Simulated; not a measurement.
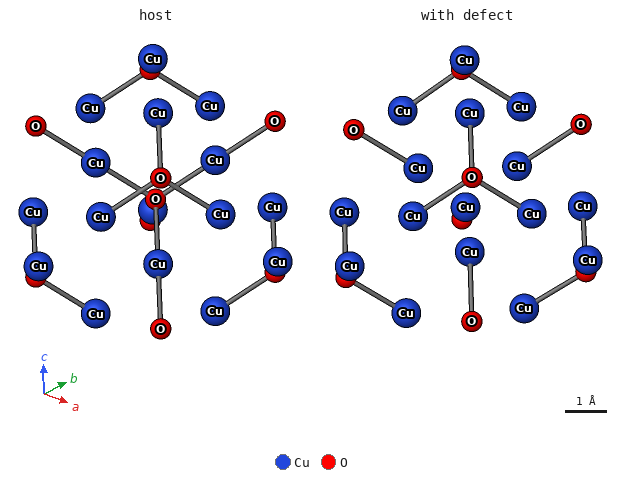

Left: perfect Cu2O. Right: the same region with one point defect, after relaxing the atoms in a supercell of 48 sites. A ball-and-stick model of the atoms within 3.8 Å of one point, seen from a free direction.

Theory: DFT, PBEsol, PAW, plane waves. Set-up: plane-wave cutoff 420 eV; k-point mesh 1 × 1 × 1; mesh shifted by (0.25, 0.25, 0.25); no spin polarisation. Fermi-Dirac smearing of 0.01 eV. The axes drawn are those of the host's conventional cell.

What kind of defect was made?

Answer. An oxygen atom is taken out (a vacancy).

The charge state of the cell is 0.

How does the lattice respond?

Answer. Around the empty O site the host had 4 Cu at 1.83 Å; after relaxation the nearest atoms are 4 Cu at 1.49 to 1.55 Å. Of the host's atoms, a copper atom moves furthest from its site, by 0.34 Å.

Limits of the set-up: the periodic images lie only 8.4 Å apart, so the values are limited by the cell's size.

Timing: the PBEsol relaxation behind this (47 atoms in its input) took 1.8 min of wall time on 7 threads of Arm Neoverse V2. The machine was shared, so the time is rough. The program was a development build.
